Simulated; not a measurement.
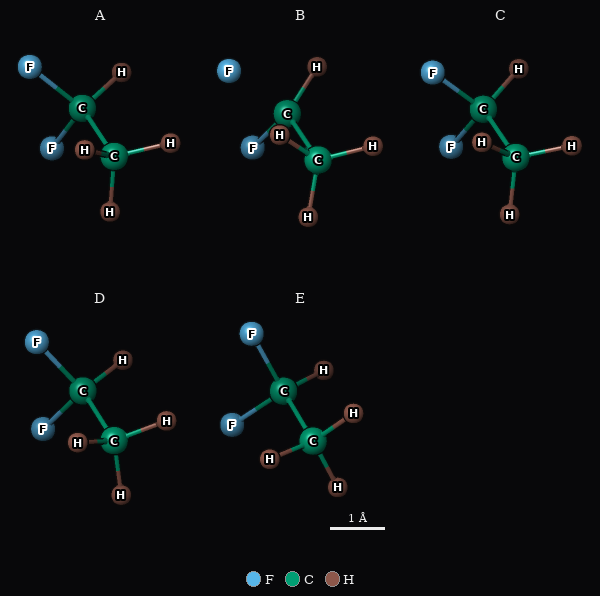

5 geometries from one relaxation of C2H4F2 (started from a transition state, displaced along its imaginary mode), in shuffled order. A ball-and-stick model, seen from a free direction.

Level of theory: RKS PBE0-D4/def2-TZVP. Settings: force threshold 0.005 eV/Å; at most 200 steps.

### Put them in the order of the run, from the start to the converged end.

B, C, A, D, E. They are steps 0, 2, 4, 6, 11, at +38.5 kcal/mol, +7.87 kcal/mol, +3.14 kcal/mol, +2.18 kcal/mol relative to the last. After 10 accepted moves (11 points after the start) the energy has fallen by 38.5 kcal/mol. The largest force component goes from 3.8 to 0.0043 eV/Å. The line search rejected the trial step at point 9 of the run, counted from 0. The atom that moves furthest after the best rigid fit is an H atom (0.80 Å). By element the largest moves are H 0.80 Å, F 0.61 Å, C 0.14 Å. Some distances before and after: C–F 1.612 → 1.361 Å, C–H 1.012 → 1.091 Å, C–F 1.314 → 1.361 Å, C–C 1.486 → 1.497 Å. Among the angles between lasting bonds that change: C–C–H 81.4° → 109.4°, H–C–C 120.8° → 114.0°, C–C–H 115.6° → 109.8°.

The PBE0-D4/def2-TZVP run behind this (8 atoms in its input) took 50 s of wall time on 2 threads of Arm Neoverse N1. Launch command: `dft run in.yaml --threads 2 --pin off --events-out ev --progress --plain --max-ram 4352MiB`. The host was shared, so the time is rough. The program was a development build.
